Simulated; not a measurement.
HgCl₂: geometry relaxation

- system: HgCl₂, SMILES [Cl][Hg][Cl]
- method: RKS PBE-D4/def2-SVP

The geometry comes from this level: GFN2-xTB. Figures and captions count atoms from 1; the log counts them from 0 in places.

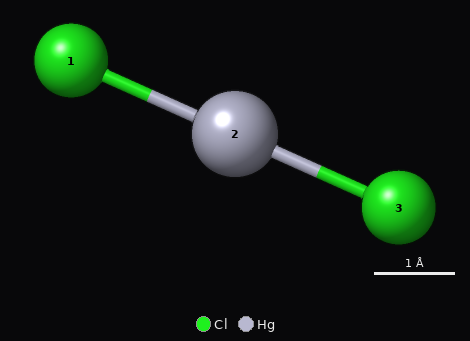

**Figure 1.** The structure as given in the input (ball-and-stick view, seen at an oblique angle; atoms are numbered from 1 in the order of the input). Sticks mark near contacts. Bond lengths as drawn: Cl–Hg 2.30 Å.

## The input
```yaml
crystal:
  periodic: [false, false, false]
  atoms:
    - { symbol: Cl, position_ang: [0.0, 0.0, -2.30144] }
    - { symbol: Hg, position_ang: [0.0, 0.0, 3.0e-05] }
    - { symbol: Cl, position_ang: [0.0, 0.0, 2.30141] }
basis:
  gaussian: { orbitals: def2-SVP }
hamiltonian:
  xc: pbe
  dispersion: d4
relax:
  f_tol: 0.03
  max_steps: 200
```

Run as:
```bash
dft run input.yaml --threads 4 --pin off --max-ram 10240MiB --backend cpu --events-out ev --progress --plain --runs-dir out
```

## The program's output
```
The last accepted step is kept in [file] (removed where the run ends without a failure and the disk answers)
Engine: dft, x86_64-unknown-linux-gnu
Functional definition: PBE
  parameter kappa = 0.804
  parameter beta = 0.06672455060314922
  exchange = pbe_x(kappa = kappa, mu = beta*pi^2/3)
  correlation = pbe_c(beta = beta)
703 factors; their error is unknown
mean field evaluation 1: about -29203.6969 eV, gradient 3.1e1 eV
mean field evaluation 2: about -29196.4837 eV, gradient 6.1e1 eV
mean field evaluation 4: about -29206.3006 eV, gradient 1.5e0 eV
mean field evaluation 8: about -29206.2618 eV, gradient 1.3e-2 eV
mean field -29206.26179262 eV, -1073.3103241636 hartree, gradient 5.8e-5 eV, S^2 0.000000; 0 other end points of the search recorded, 0 dependent functions left out
the calculation of the forces begins
reference -29206.26182256 eV, -1073.3103252640 hartree; 27, 27 occupied and 41, 41 virtual orbitals, 703 factors
relax step   1: F+E_penalty+E_count = -29206.33961356 eV  Δ(F+E_penalty+E_count) = +0.000e0 eV  max|allowed force component| = 4.511e-3 eV/Å  Δτ_max = 0.0000 Å  (24 SCF iters, accepted)
Total energy: -29206.33964350 eV, -1073.3131851306 hartree
Atom 0 at     0.000000     0.000000    -2.301440 Å, force    -0.000000    -0.000000    -0.003225 eV/Å
Atom 1 at     0.000000     0.000000     0.000030 Å, force     0.000000     0.000000    -0.001286 eV/Å
Atom 2 at     0.000000     0.000000     2.301410 Å, force    -0.000000    -0.000000     0.004511 eV/Å
Dipole moment:     0.000000     0.000000     0.000067 e Å
```

## Results in brief

```csv
quantity,value
outcome,converged
total energy,−29206.3396 eV
mean-field energy,−29206.2618 eV
SCF solution under orbital rotations,stable
largest force (length of the vector),0.005 eV/Å
hardware,"4 threads of Intel Xeon @ 2.50GHz (Skylake/Cascade Lake), 189 GiB of memory available, shared host"
wall time,1 s (CPU time 2.7 s)
peak memory,0.12 GiB
```

## Notes

The input already met the tolerances, so nothing moved. 
